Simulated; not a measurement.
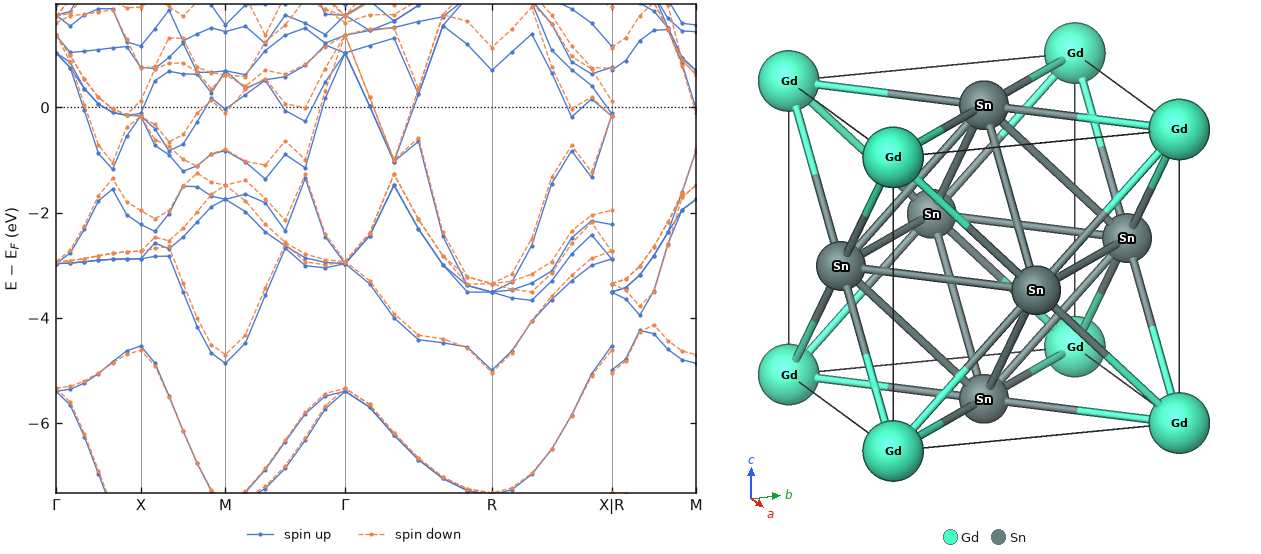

Band structure, beside the structure. Energies are counted from the Fermi level. The path has few k points, so lines between them are rough.

The input:

```
crystal:
  lattice:
    - [4.6700005655, 0.0, 0.0]
    - [0.0, 4.6700005655, 0.0]
    - [0.0, 0.0, 4.6700005655]
  atoms:
    - { symbol: Gd, position: [0.0, 0.0, 0.0], spin: 7.83 }
    - { symbol: Sn, position: [0.0, 0.5, 0.5] }
    - { symbol: Sn, position: [0.5, 0.5, 0.0] }
    - { symbol: Sn, position: [0.5, 0.0, 0.5] }
basis:
  ecutwfc: 420
  ecutrho_ratio: 4
kpoints:
  mp_grid: { grid: [6, 6, 6] }
  band_path:
    path:
      - [[0.0, 0.0, 0.0], [0.0, 0.5, 0.0], [0.5, 0.5, 0.0], [0.0, 0.0, 0.0], [0.5, 0.5, 0.5], [0.0, 0.5, 0.0]]
      - [[0.5, 0.5, 0.5], [0.5, 0.5, 0.0]]
    npoints: 6
hamiltonian:
  xc: lda
  hubbard: { sites: [{ species: Gd, l: f, u_eff: 6.0 }] }
scf:
  occupations: { method: gaussian, width: 0.05 }
  lower_state_search: "off"
output:
  forces: true
  stress: true
  eigenvalues: true
  populations: true
  hubbard: { sites: [{ species: Gd, l: f }] }
  eigenstates:
    nscf_kmesh: { grid: [6, 6, 6] }
    top_band: c65
    exchange_couplings: { magnetic: [{ site: 0 }] }
    magnetocrystalline_anisotropy: {}
magnetization:
  spin_polarized: true
checkpoint:
  read: start.run
  write: ck
  compress: false
  write_wavefunctions: false
  write_every: 100000
```

Command:
```bash
dft run input.yaml --threads 4 --pin off --max-ram 9216MiB --backend cpu --events-out ev --progress --plain --runs-dir out
```

Is there a gap at the Fermi level?

A metal: bands cross the Fermi level along this path.

Spin-orbit coupling is left out, which matters for Gd.

The run behind this (4 atoms in its input, 2 SCF iterations) took 65 s on 4 threads of Arm Neoverse V1, with a peak memory of 1.9 GiB. The host was shared with other jobs. The program was a development build.
